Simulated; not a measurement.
# Neighbours in SbAs, shell by shell

SbAs (space group Fm3̄m, No. 225), a = 5.764 Å. The picture shows the structure after relaxing cell and atoms with PBEsol.

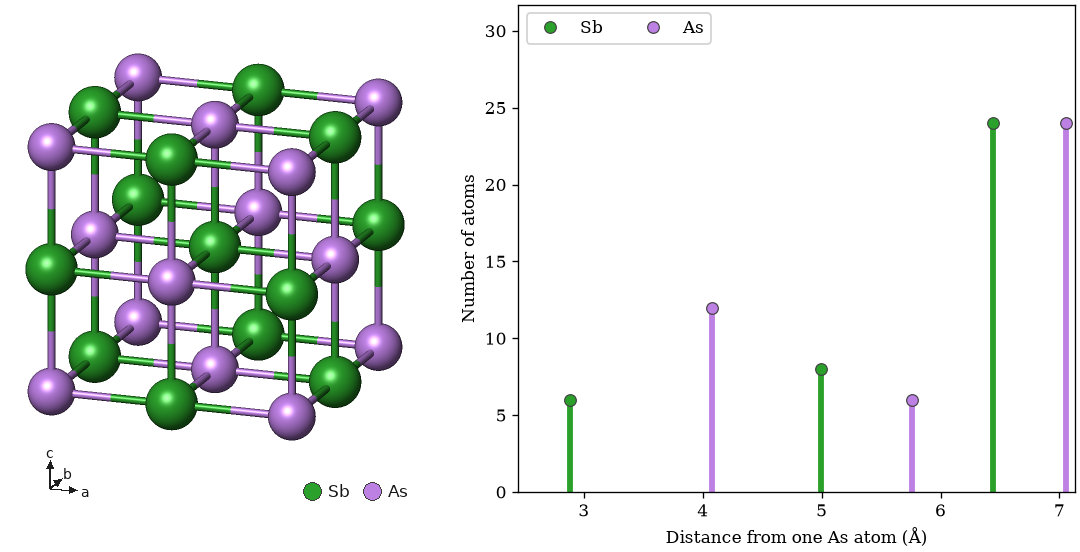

Counting outward from one As, the atoms come in shells: 6 Sb at 2.88 Å, 12 As at 4.08 Å, 8 Sb at 4.99 Å and 6 As at 5.76 Å. A pair distribution function has its peaks at these distances, each broadened by the atoms' motion. The nearest other As atoms lie 4.08 Å away, 1.41 times as far as the first shell.

```
distance (Å)  element  atoms
       2.882       Sb      6
       4.076       As     12
       4.991       Sb      8
       5.764       As      6
       6.444       Sb     24
       7.059       As     24
```

The structure was constructed for the calculation and doesn't come from an experiment.

Measured cost: 11 s on 2 threads of Arm Neoverse V2, shared host (cell relaxation, PBEsol, SbAs, 2 atoms, k-mesh 12×12×12, cutoff 420 eV).
